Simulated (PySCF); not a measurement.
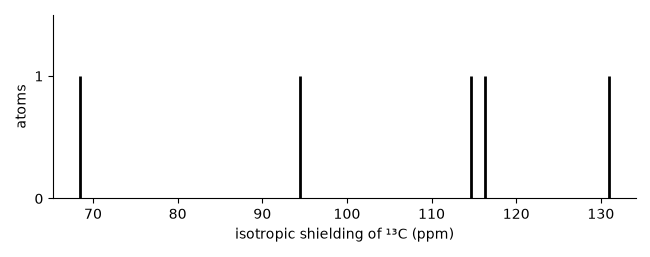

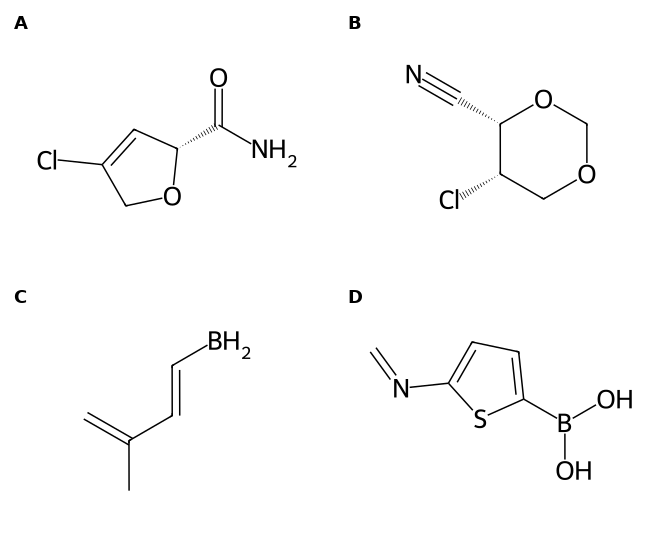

The sticks are computed shieldings of one of the molecules, for one fixed geometry (GFN2-xTB) with near-equal lines merged to their mean. Low shielding means a high chemical shift. Method: GIAO PBE0/pcSseg-1 NMR shielding, non-relativistic, gas phase (PySCF 2.14.0).

Question: Match the spectrum to a structure.

Answer: B, `N#C[C@@H]1OCOC[C@@H]1Cl`. Its 5 C atoms give lines at 68.4, 94.5, 114.7, 116.3, 131.0 ppm.

The geometry is semi-empirical. Around B such bond lengths and angles can be off by a tenth of an ångström or more and by several degrees, and values that hang on the shape move with them.

Time and hardware: 4 timed runs behind this (PBE0/pcSseg-1 NMR shielding; inputs of 15 to 16 atoms) took 35 s to 2.6 min of wall time each, on one thread of Arm Neoverse N1 or Intel Xeon at 2.5 GHz. The hosts were shared, so the times are rough.
